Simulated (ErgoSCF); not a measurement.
# C3H10Si (trimethylsilane) at HF/STO-2G

Aim: the vertical ionisation energy of C3H10Si (trimethylsilane) at HF/STO-2G, from 2 runs. 

The calculation is run with ErgoSCF 3.8.

8 further runs of the same task are left out: 6 that didn't finish, 2 set aside as unsound or not needed.

## Step 1: Starting point

C3H10Si has 14 atoms, charge 0, and is taken as a singlet. SMILES: `C[SiH](C)C`. Geometry: relaxed at PBE0-D4/def2-TZVP.

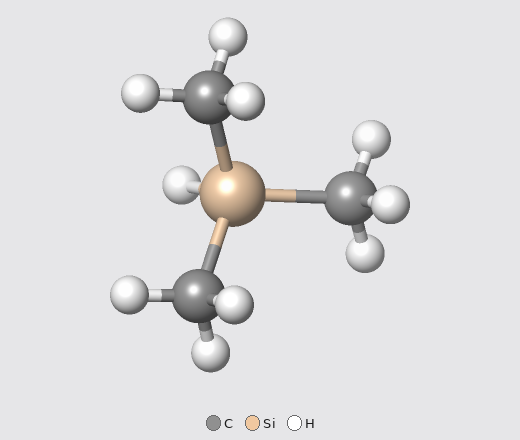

The structure, seen from a chosen angle (carbon grey, silicon light orange, hydrogen white).

## Step 2: The energy at HF/STO-2G

Input file molecule.xyz:

```xyz
14
C3H10Si
C     -0.956800     1.082600    -1.038400
Si    -0.338800    -0.014600     0.348900
C      1.239400     0.684100     1.077800
C     -0.051300    -1.756700    -0.277600
H     -1.888100     0.697200    -1.460900
H     -1.145900     2.098700    -0.683100
H     -0.221600     1.141300    -1.845900
H     -1.379500    -0.059300     1.420400
H      2.029000     0.733500     0.322800
H      1.601800     0.063500     1.901200
H      1.081800     1.694100     1.464300
H     -0.968800    -2.184000    -0.689800
H      0.706900    -1.767300    -1.065700
H      0.291900    -2.413100     0.526000
```

Input file run.inp:

```
# C3H10Si
set_nthreads(1)
molecule "molecule.xyz"
basis = "STO-2G"
scf.max_number_of_iterations = 150
tmpdir = "."
scf.output_mulliken_pop = 1
run "HF"
```

The run is started by

```bash
$ ergo run.inp
```

What it wrote:

```text
[...]
INSC SCF_general constructor, number of basis functions: 34
[...]
INSC Energy   1 =       -309.25860850078
[...]
INDE PURIFICATION CONVERGED after 26 iterations
[...]
INDE PURIFICATION CONVERGED after 20 iterations
[...]
INDE PURIFICATION CONVERGED after 20 iterations
[...]
INDE PURIFICATION CONVERGED after 20 iterations
[...]
INDE E(LUMO) - E(HOMO) <=          0.95211018734 =         25.90823818020 eV
[...]
INSC Energy   9 =       -392.27317203589  ( diff     -0.000000000010346 )
[...]
RESC CONVERGED after   9 iterations.
RESC FINAL ENERGY:       -392.27317203589
[...]
INSC SCF: dipole_moment_x [atomic units] =       0.07769684
INSC SCF: dipole_moment_y [atomic units] =       0.00324447
INSC SCF: dipole_moment_z [atomic units] =      -0.07982174
[...]
```

It took 2.2 s on 1 thread of Intel Xeon Platinum 8259CL at 2.50GHz (Skylake/Cascade Lake), shared host; peak memory 0.27 GiB.

## Step 3: The doublet cation at the same level

Input file geom.xyz:

```xyz
14
C3H10Si
C     -0.956800     1.082600    -1.038400
Si    -0.338800    -0.014600     0.348900
C      1.239400     0.684100     1.077800
C     -0.051300    -1.756700    -0.277600
H     -1.888100     0.697200    -1.460900
H     -1.145900     2.098700    -0.683100
H     -0.221600     1.141300    -1.845900
H     -1.379500    -0.059300     1.420400
H      2.029000     0.733500     0.322800
H      1.601800     0.063500     1.901200
H      1.081800     1.694100     1.464300
H     -0.968800    -2.184000    -0.689800
H      0.706900    -1.767300    -1.065700
H      0.291900    -2.413100     0.526000
```

Input file input.ego:

```
set_nthreads(1)
molecule "geom.xyz"
charge = 1
tmpdir = "."
scf.max_number_of_iterations = 150
spin_polarization = 1
basis = "STO-2G"
scf.output_mulliken_pop = 1
run "HF"
```

The run is started by

```bash
$ ergo input.ego
```

What it wrote:

```text
[...]
INSC SCF_general constructor, number of basis functions: 34
[...]
INSC Energy   1 =       -303.93344418487
[...]
INDE PURIFICATION CONVERGED after 26 iterations
[...]
INDE PURIFICATION CONVERGED after 49 iterations
[...]
INDE PURIFICATION CONVERGED after 27 iterations
[...]
INDE E(LUMO) - E(HOMO) <=          0.36002132241 =          9.79667930782 eV
[...]
INSC Energy  76 =       -391.93280777057  ( diff     -0.000000000033651 )
[...]
RESC CONVERGED after  76 iterations.
RESC FINAL ENERGY:       -391.93280777057
RESC FINAL <S2> =          0.75961145233
[...]
INSC SCF: dipole_moment_x [atomic units] =      -0.15085988
INSC SCF: dipole_moment_y [atomic units] =      -1.07065540
INSC SCF: dipole_moment_z [atomic units] =      -0.04525436
[...]
```

Wall time 22 s (1 thread of Intel Xeon Platinum 8259CL at 2.50GHz (Skylake/Cascade Lake), shared host); peak memory 0.27 GiB.

## Step 4: Outcome

Level: HF/STO-2G.

| quantity | value |
| --- | --- |
| singlet C3H10Si: total energy | -392.27317 Eh |
| singlet C3H10Si: dipole moment | 0.28 D |
| doublet cation: total energy | -391.93281 Eh |
| doublet cation: ⟨S²⟩ | 0.760 |
| vertical ionisation energy (to the doublet cation) | 9.262 eV |

In words: The vertical ionisation energy comes to 9.26 eV (214 kcal/mol). In a minimal basis such a difference can be off by several eV, whatever the method. Mulliken charges (singlet C3H10Si) run from -0.22 on C4 to +0.39 on Si2. Mulliken charges (doublet cation) run from -0.21 on C3 to +0.49 on Si2.
